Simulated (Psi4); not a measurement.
# Run report: C$_{3}$H$_{6}$S, single-point calculation

- system: C$_{3}$H$_{6}$S, SMILES CC1CS1
- method: DSD-PBEP86/6-31G*, RKS (Psi4 1.11)

The geometry comes from this level: PBE0-D4/def2-TZVP.

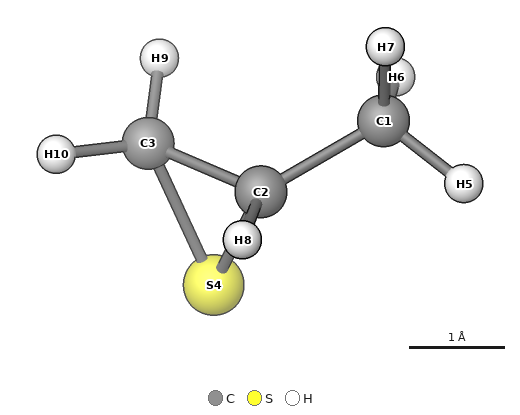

The input geometry (ball-and-stick view, seen at a tilt; atoms are numbered from 1 in the order of the input). Bond lengths as drawn: C–C 1.48 to 1.50 Å, C–H 1.08 to 1.09 Å and C–S 1.80 to 1.81 Å.

Input file (run.py):
```python
import numpy as np
from ase.calculators.psi4 import Psi4
from ase.io import read

a = read('c3h6s.xyz')
calc = Psi4(atoms=a, method='dsd-pbep86', basis='6-31G*', memory='2200MB', num_threads=1, charge=0, multiplicity=1, label='calc')
calc.psi4.set_options({'puream': True, 'e_convergence': 1e-09, 'd_convergence': 1e-08, 'scf_type': 'pk', 'dft_radial_points': 99, 'dft_spherical_points': 590, 'num_frozen_docc': 8})
a.calc = calc

print(f'energy: {a.get_potential_energy():.6f} eV')
```

File c3h6s.xyz:
```
10
C3H6S
C     -0.771860     0.975470     0.157190
C      0.084710    -0.040410    -0.537730
C      0.907840    -0.984260     0.246900
S     -0.485520    -1.759240    -0.597550
H     -1.605710     1.286790    -0.474650
H     -1.181030     0.564280     1.081900
H     -0.181470     1.864830     0.400890
H      0.518080     0.286930    -1.478850
H      0.825740    -0.939040     1.328110
H      1.889220    -1.255360    -0.126220
```

Run on 1 thread of Intel Xeon @ 2.50GHz (Skylake/Cascade Lake), 160 GiB of memory available, shared host.

Run as:
```bash
python run.py
```

The program's output:
```
=> Loading Basis Set <=

    Name: 6-31G*
    Role: ORBITAL
    Keyword: BASIS

         ---------------------------------------------------------
                                   SCF
                              RKS Reference
                        1 Threads,   2098 MiB Core
         ---------------------------------------------------------

  ==> Geometry <==

    Molecular point group: c1
    Full point group: C1

    Geometry (in Angstrom), charge = 0, multiplicity = 1:

       Center              X                  Y                   Z               Mass
    ------------   -----------------  -----------------  -----------------  -----------------
         C           -0.601526787532     1.718716323083     0.427008342017    12.000000000000
         C            0.255043212468     0.702836323083    -0.267911657983    12.000000000000
         C            1.078173212468    -0.241013676917     0.516718342017    12.000000000000
         S           -0.315186787532    -1.015993676917    -0.327731657983    31.972071174400
         H           -1.435376787532     2.030036323083    -0.204831657983     1.007825032230
         H           -1.010696787532     1.307526323083     1.351718342017     1.007825032230
         H           -0.011136787532     2.608076323083     0.670708342017     1.007825032230
         H            0.688413212468     1.030176323083    -1.209031657983     1.007825032230
         H            0.996073212468    -0.195793676917     1.597928342017     1.007825032230
         H            2.059553212468    -0.512113676917     0.143598342017     1.007825032230

  Running in c1 symmetry.

  Rotational constants: A =      0.39492  B =      0.16339  C =      0.13285 [cm^-1]
  Rotational constants: A =  11839.31048  B =   4898.32854  C =   3982.61359 [MHz]
  Nuclear repulsion =  161.000948939061118

  Charge       = 0
  Multiplicity = 1
  Electrons    = 40
  Nalpha       = 20
  Nbeta        = 20

  ==> Algorithm <==

  SCF Algorithm Type is PK.
  DIIS enabled.
  MOM disabled.
  Fractional occupation disabled.
  Guess Type is SAD.
  Energy threshold   = 1.00e-09
  Density threshold  = 1.00e-08
  Integral threshold = 1.00e-12

  ==> Primary Basis <==

  Basis Set: 6-31G*
    Blend: 6-31G*
    Number of shells: 38
    Number of basis functions: 72
    Number of Cartesian functions: 76
    Spherical Harmonics?: true
    Max angular momentum: 2

  ==> DFT Potential <==

   => LibXC <=

    Version 7.1.2

   => Composite Functional: DSD-PBEP86 <=

    DSD-PBEP86 SCS Double Hybrid XC Functional (not dispersion corrected)

    Deriv               =              1
    GGA                 =           TRUE
    Meta                =          FALSE

    Exchange Hybrid     =           TRUE
    MP2 Hybrid          =           TRUE

   => Exchange Functionals <=

    0.2800     XC_GGA_X_PBE

   => Exact (HF) Exchange <=

    0.7200               HF

   => Correlation Functionals <=

    0.4400     XC_GGA_C_P86

   => MP2 Correlation <=

    MP2 SCS Hybrid      =           TRUE
    MP2 OS Alpha        =       0.510000
    MP2 SS Alpha        =       0.360000

   => LibXC Density Thresholds  <==

    XC_GGA_C_P86:  1.00E-15
    XC_GGA_X_PBE:  1.00E-15

   => Molecular Quadrature <=

    Radial Scheme          =       TREUTLER
    Pruning Scheme         =           NONE
    Nuclear Scheme         =       TREUTLER

    Blocking Scheme        =         OCTREE
    BS radius alpha        =              1
    Pruning alpha          =              1
    Radial Points          =             99
    Spherical Points       =            590
    Total Points           =         547359
    Total Blocks           =           3861
    Max Points             =            256
    Max Functions          =             71
    Weights Tolerance      =       1.00E-15

  ==> Integral Setup <==

  Using in-core PK algorithm.
   Calculation information:
      Number of atoms:                  10
      Number of AO shells:              38
      Number of primitives:             96
      Number of atomic orbitals:        76
      Number of basis functions:        72

      Integral cutoff                 1.00e-12
      Number of threads:                 1

  Performing in-core PK
  Using 6909012 doubles for integral storage.
  We computed 265736 shell quartets total.
  Whereas there are 274911 unique shell quartets.

  ==> DiskJK: Disk-Based J/K Matrices <==

    J tasked:                  Yes
    K tasked:                  Yes
    wK tasked:                  No
    Memory [MiB]:              563
    Schwarz Cutoff:          1E-12

  Cached 100.0% of DFT collocation blocks in 0.986 [GiB].

  Minimum eigenvalue in the overlap matrix is 5.8727300890E-03.
  Reciprocal condition number of the overlap matrix is 1.0898976798E-03.
    Using symmetric orthogonalization.

  ==> Pre-Iterations <==

  SCF Guess: Superposition of Atomic Densities via on-the-fly atomic UHF (no occupation information).

   -------------------------
    Irrep   Nso     Nmo
   -------------------------
     A         72      72
   -------------------------
    Total      72      72
   -------------------------

  ==> Iterations <==

                        Total Energy        Delta E     RMS |[F,P]|

   @RKS iter SAD:  -514.84333450183703   -5.14843e+02   0.00000e+00
   @RKS iter   1:  -515.11507372525898   -2.71739e-01   4.89946e-03 DIIS/ADIIS
   @RKS iter   2:  -515.16794836506278   -5.28746e-02   2.95156e-03 DIIS/ADIIS
   @RKS iter   3:  -515.19048416191345   -2.25358e-02   5.23043e-04 DIIS/ADIIS
   @RKS iter   4:  -515.19127629207912   -7.92130e-04   2.10337e-04 DIIS/ADIIS
   @RKS iter   5:  -515.19141408756366   -1.37795e-04   3.04506e-05 DIIS
   @RKS iter   6:  -515.19141702634590   -2.93878e-06   5.73399e-06 DIIS
   @RKS iter   7:  -515.19141718869093   -1.62345e-07   2.22022e-06 DIIS
   @RKS iter   8:  -515.19141720700770   -1.83168e-08   5.18378e-07 DIIS
   @RKS iter   9:  -515.19141720883465   -1.82695e-09   2.03895e-07 DIIS
   @RKS iter  10:  -515.19141720907965   -2.44995e-10   5.06637e-08 DIIS
   @RKS iter  11:  -515.19141720910113   -2.14868e-11   1.37148e-08 DIIS
   @RKS iter  12:  -515.19141720910284   -1.70530e-12   4.57279e-09 DIIS
  Energy and wave function converged.

  ==> Post-Iterations <==

   Electrons on quadrature grid:
      Ntotal   =   39.9999964646 ; deviation = -3.535e-06

    Orbital Energies [Eh]
    ---------------------

    Doubly Occupied:

       1A    -90.843109     2A    -10.906855     3A    -10.897167
       4A    -10.858253     5A     -8.587799     6A     -6.363659
       7A     -6.361268     8A     -6.357038     9A     -1.066078
      10A     -0.898379    11A     -0.764570    12A     -0.724142
      13A     -0.610137    14A     -0.555308    15A     -0.528959
      16A     -0.498707    17A     -0.473434    18A     -0.394481
      19A     -0.378962    20A     -0.303932

    Virtual:

      21A      0.108974    22A      0.161950    23A      0.197097
      24A      0.210541    25A      0.225565    26A      0.255978
      27A      0.262580    28A      0.271819    29A      0.332998
      30A      0.377629    31A      0.448475    32A      0.482157
      33A      0.521776    34A      0.539998    35A      0.607271
      36A      0.627294    37A      0.686356    38A      0.708367
      39A      0.723372    40A      0.801482    41A      0.845174
      42A      0.863502    43A      0.876973    44A      0.970706
      45A      1.026615    46A      1.039852    47A      1.043855
      48A      1.075233    49A      1.086069    50A      1.124891
      51A      1.133593    52A      1.140483    53A      1.186271
      54A      1.203567    55A      1.328294    56A      1.427823
      57A      1.570549    58A      1.688097    59A      1.902048
      60A      1.927731    61A      2.058959    62A      2.083518
      63A      2.141354    64A      2.242432    65A      2.367195
      66A      2.393903    67A      2.421446    68A      2.536193
      69A      2.609530    70A      2.611765    71A      2.857701
      72A      2.895582

    Final Occupation by Irrep:
              A
    DOCC [    20 ]
    NA   [    20 ]
    NB   [    20 ]

  @RKS Final Energy:  -515.19141720910284

   => Energetics <=

    Nuclear Repulsion Energy =            161.0009489390611179
    One-Electron Energy =               -1026.6844944801075599
    Two-Electron Energy =                 363.0735836202039764
    DFT Exchange-Correlation Energy =     -12.5814552882603454
    Empirical Dispersion Energy =           0.0000000000000000
    VV10 Nonlocal Energy =                  0.0000000000000000
    Total Energy =                       -515.1914172091028377

Computation Completed

Properties will be evaluated at   0.000000,   0.000000,   0.000000 [a0]

Properties computed using the SCF density matrix

 Multipole Moments:

 ------------------------------------------------------------------------------------
     Multipole            Electronic (a.u.)      Nuclear  (a.u.)        Total (a.u.)
 ------------------------------------------------------------------------------------

 L = 1.  Multiply by 2.5417464519 to convert [e a0] to [Debye]
 Dipole X            :         -0.7225395            1.1980457            0.4755062
 Dipole Y            :         -5.1030158            5.8491614            0.7461456
 Dipole Z            :         -1.9484465            2.1944892            0.2460427
 Magnitude           :                                                    0.9183553

 ------------------------------------------------------------------------------------

	total time  =         16 seconds =       0.27 minutes

   => Loading Basis Set <=

    Name: (6-31G* AUX)
    Role: RIFIT
    Keyword: DF_BASIS_MP2

	 --------------------------------------------------------
	                          DF-MP2
	      2nd-Order Density-Fitted Moller-Plesset Theory
	              RMP2 Wavefunction,   1 Threads

	 --------------------------------------------------------

   => Auxiliary Basis Set <=

  Basis Set: (6-31G* AUX)
    Blend: CC-PVDZ-RI
    Number of shells: 114
    Number of basis functions: 328
    Number of Cartesian functions: 378
    Spherical Harmonics?: true
    Max angular momentum: 3

	 --------------------------------------------------------
	                 NBF =    72, NAUX =   328
	 --------------------------------------------------------
	   CLASS    FOCC     OCC    AOCC    AVIR     VIR    FVIR
	   PAIRS       8      20      12      52      52       0
	 --------------------------------------------------------

	-----------------------------------------------------------
	 ==================> DF-MP2 Energies <====================
	-----------------------------------------------------------
	 Reference Energy          =    -515.1914172091028377 [Eh]
	 Singles Energy            =      -0.0000000000000000 [Eh]
	 Same-Spin Energy          =      -0.1423385648656277 [Eh]
	 Opposite-Spin Energy      =      -0.4315057176412045 [Eh]
	 Correlation Energy        =      -0.5738442825068323 [Eh]
	 Total Energy              =    -515.7652614916096354 [Eh]
	-----------------------------------------------------------
	 ================> DF-SCS-MP2 Energies <==================
	-----------------------------------------------------------
	 SCS Same-Spin Scale       =       0.3600000000000000 [-]
	 SCS Opposite-Spin Scale   =       0.5100000000000000 [-]
	 SCS Same-Spin Energy      =      -0.0512418833516260 [Eh]
	 SCS Opposite-Spin Energy  =      -0.2200679159970143 [Eh]
	 SCS Correlation Energy    =      -0.5652530494579879 [Eh]
	 SCS Total Energy          =    -515.7566702585608027 [Eh]
	-----------------------------------------------------------

    DSD-PBEP86 Energy Summary
    -------------------------
    DFT Reference Energy                  =  -515.1914172091028377
    Scaled MP2 Correlation                =    -0.2713097993486403
    @Final double-hybrid DFT total energy =  -515.4627270084514521

	total time  =          0 seconds =       0.00 minutes
```

Standard output:
```
energy: -14026.455246 eV
```

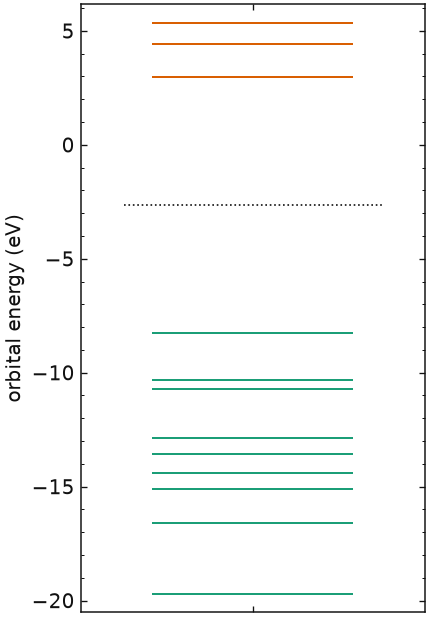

Orbital energies near the frontier; the dotted line parts filled from empty levels, and levels within 0.02 eV of each other stand side by side. Highest filled −8.27 eV, lowest empty 2.97 eV, 11.24 eV apart.

Key numbers:

```csv
quantity,value
outcome,converged
total energy,−515.462727 hartree
SCF energy,−515.191417 hartree
basis functions,72
HOMO,−8.27 eV
LUMO,2.97 eV
wall time,18 s
peak memory,1.3 GiB
```
